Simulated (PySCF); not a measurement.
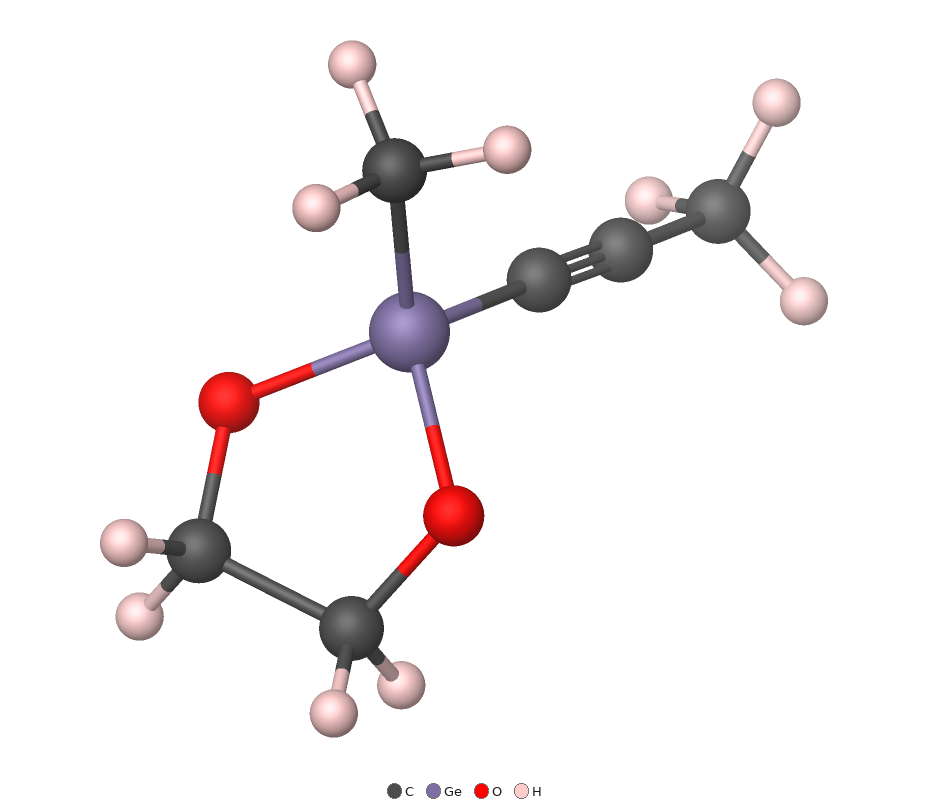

A ball-and-stick model of a molecule. Multiple sticks mark multiple bonds (one Kekulé form).

The computed structure is the end point of a GFN2-xTB optimisation. No frequency run is at hand to confirm it as a minimum.

What does the picture show?

Formula C6H10GeO2. SMILES: `CC#[C][Ge]1([CH3])[O]CC[O]1`. Among its groups: alkyne. Coordination, clear cases only: 4 C tetrahedral; 2 C linear; 2 O bent.

More results for the same structure follow; atom numbers are the same in all pictures, views and colours differ.

## Geometry

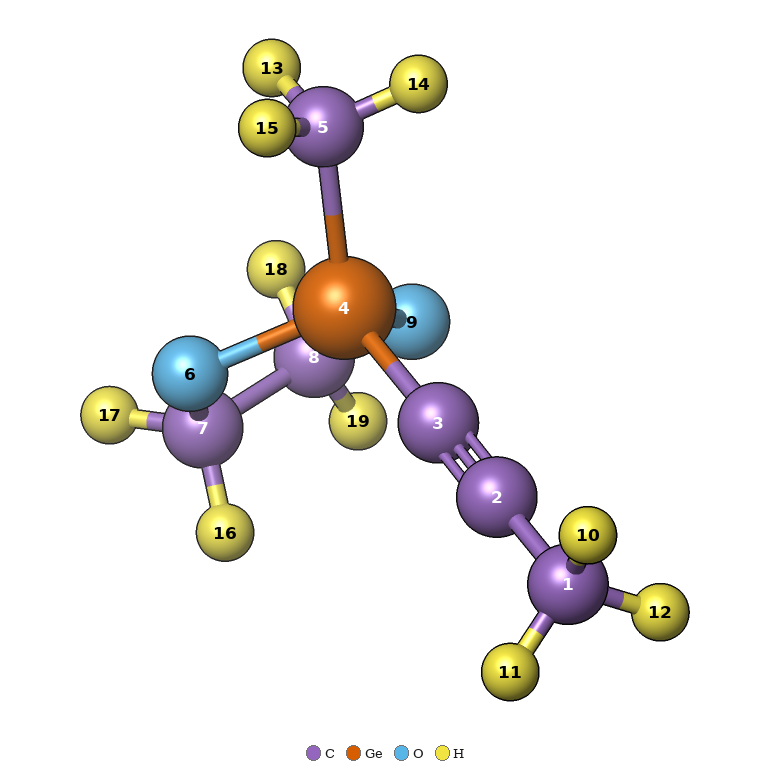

Numbered structure. No frequency run is at hand to confirm it as a minimum.

Estimate the angles C1–C2–C3, C2–C1–H10, C2–C3–Ge4, C3–Ge4–C5, C3–Ge4–O6, Ge4–C5–H13, Ge4–C5–H14, C7–C8–H18, C7–C8–H19, C8–C7–H16, C8–C7–H17, O9–C8–H18.

```tsv
angle	degrees
C1–C2–C3	179.0
C2–C1–H10	109.8
C2–C3–Ge4	178.8
C3–Ge4–C5	114.6
C3–Ge4–O6	113.4
Ge4–C5–H13	109.6
Ge4–C5–H14	109.8
C7–C8–H18	109.7
C7–C8–H19	110.8
C8–C7–H16	109.7
C8–C7–H17	110.9
O9–C8–H18	109.6
```

## Quadrupole coupling

No frequency run is at hand to confirm it as a minimum. Electric field gradients from the ground-state density, PBE0/pcSseg-1 (PySCF 2.14.0), non-relativistic apart from any core potentials.

Give the largest field-gradient component, the quadrupole coupling constant and the asymmetry for 73Ge at Ge4 (Q = −196 mb), 17O at O6 (Q = −25.6 mb), 17O at O9 (Q = −25.6 mb), 2H at H10 (Q = 2.86 mb), 2H at H11 (Q = 2.86 mb), 2H at H12 (Q = 2.86 mb), 2H at H13 (Q = 2.86 mb).

| atom | V_zz (a.u.) | e²qQ/h (MHz) | η |
| --- | --- | --- | --- |
| Ge4 | 1.567 | −72.2 | 0.54 |
| O6 | 1.724 | −10.37 | 0.74 |
| O9 | 1.742 | −10.48 | 0.74 |
| H10 | 0.309 | 0.207 | 0.03 |
| H11 | 0.309 | 0.208 | 0.02 |
| H12 | 0.309 | 0.208 | 0.02 |
| H13 | 0.322 | 0.216 | 0.01 |

## Electronic properties

No frequency run is at hand to confirm it as a minimum. Method: PBE0/pcSseg-1, gas phase (PySCF 2.14.0).

Computed properties:

- dipole moment: 1.53 D
- HOMO energy (Kohn–Sham orbital): −7.29 eV
- LUMO energy (Kohn–Sham orbital): −0.07 eV
- HOMO–LUMO gap: 7.22 eV

## NMR shielding

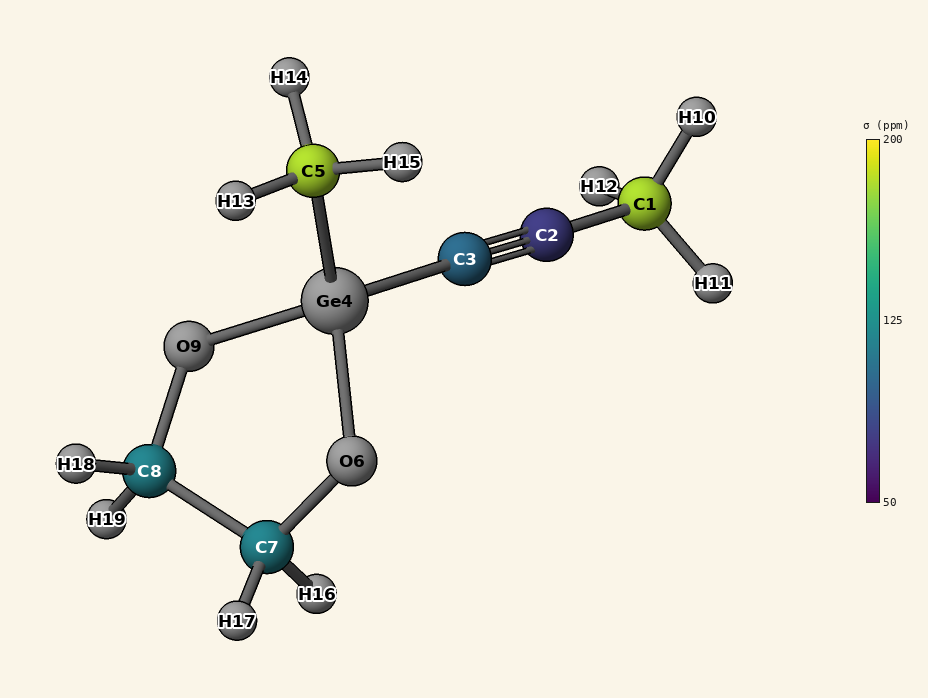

Atoms are coloured by their isotropic NMR shieldings (C only, the others grey). No frequency run is at hand to confirm it as a minimum. Method: GIAO PBE0/pcSseg-1 NMR shielding, non-relativistic, gas phase (PySCF 2.14.0).

Give the isotropic NMR shieldings of the C atoms atom by atom.

| atom | σ (ppm) |
| --- | --- |
| C1 | 181.5 |
| C2 | 77.6 |
| C3 | 103.1 |
| C5 | 182.1 |
| C7 | 117.7 |
| C8 | 117.7 |

The geometry is semi-empirical. Around Ge such bond lengths and angles can be off by a tenth of an ångström or more and by several degrees, and values that hang on the shape move with them.

Run time: the PBE0/pcSseg-1 NMR shielding run behind this (19 atoms in its input) needed 52 s on one thread (processor not recorded).
